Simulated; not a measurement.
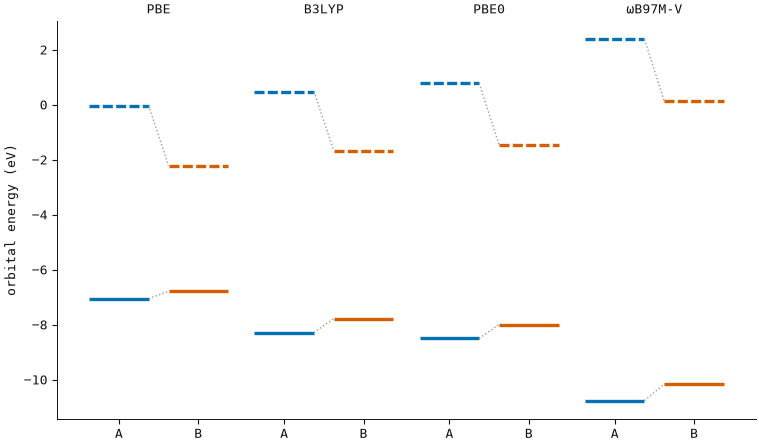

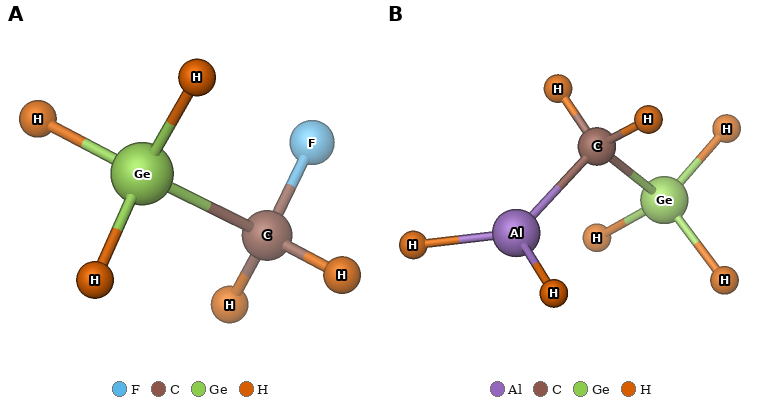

One change: A, CH₅FGe (SMILES F[CH2][GeH3]), becomes B, CH₇AlGe (SMILES [AlH2][CH2][GeH3]). F on C is replaced by AlH₂. HOMO (solid) and LUMO (dashed) computed in def2-TZVPP at PBE0-D4/def2-TZVP geometries, both minima by their frequencies, gas phase. Empty levels above zero depend strongly on the basis.

What does the change do to HOMO and LUMO?

PBE: the HOMO rises by 0.27 eV, the LUMO falls by 2.18 eV, and the separation goes from 7.02 to 4.57 eV. B3LYP: the HOMO rises by 0.51 eV, the LUMO falls by 2.15 eV, and the separation goes from 8.77 to 6.11 eV. PBE0: the HOMO rises by 0.51 eV, the LUMO falls by 2.23 eV, and the separation goes from 9.28 to 6.54 eV. ωB97M-V: the HOMO rises by 0.60 eV, the LUMO falls by 2.25 eV, and the separation goes from 13.14 to 10.28 eV.

Do the functionals agree on the effect?

They agree on the direction for both levels; the HOMO shift lies between 0.27 and 0.60 eV and the LUMO shift between −2.25 and −2.15 eV, while the separations themselves differ by up to 6.1 eV between functionals.
